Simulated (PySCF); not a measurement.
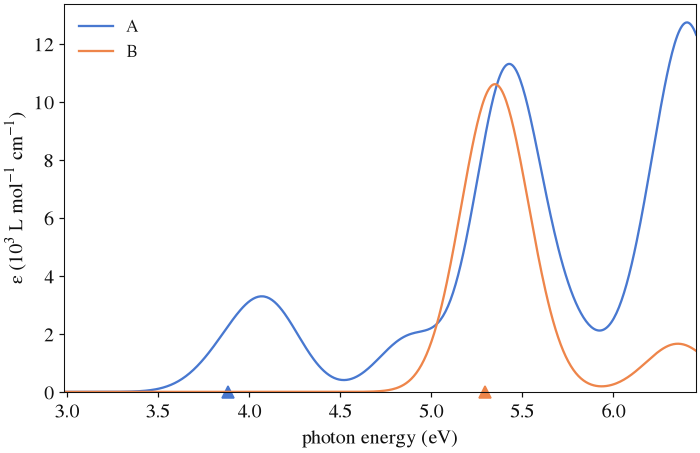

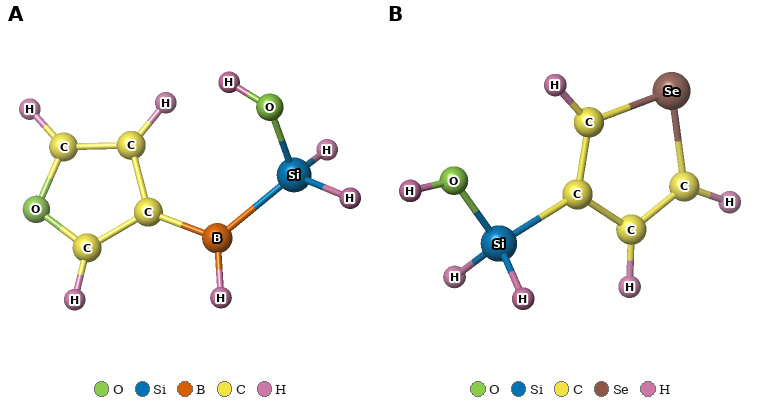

Related molecules: A is C₄H₇BO₂Si, SMILES O[SiH2]Bc1ccoc1; B is C₄H₆OSeSi, SMILES O[SiH2]c1cc[se]c1. Vertical TDDFT absorption, B3LYP/def2-SVPD, PySCF, at a GFN2-xTB geometry (no frequency check); Gaussians of 1/e half-width 0.25 eV, triangles mark S1, and the range ends where the computed states of one molecule run out.

### How does the lowest singlet move?

A: 3.89 eV (f = 0.016, mainly HOMO−1 → LUMO (75 %)); B: 5.30 eV (f = 0.003, mainly HOMO−1 → LUMO+1 (51 %)) (S2 and S3 lie within 0.06 eV, too close to order). From A to B it shifts 1.41 eV to the blue; the leading orbital pair differs.

### And the brightest state of each within the range drawn?

A: S4 at 5.42 eV, f = 0.17; B: S3 at 5.32 eV, f = 0.12.

Limits of at least one run: core orbitals are frozen in the response; one conformer of a flexible molecule; spin-orbit coupling is left out, and with Se it can shift these levels and split any degenerate set; the tight-binding geometry is rougher than a DFT one and adds to the error.

Of two timed runs behind this (TDDFT B3LYP/def2-SVPD; inputs of 13 to 15 atoms), the shorter took 77 s of wall time and the longer 83 s, on one thread of Arm Neoverse N1. The hosts were shared with other jobs.
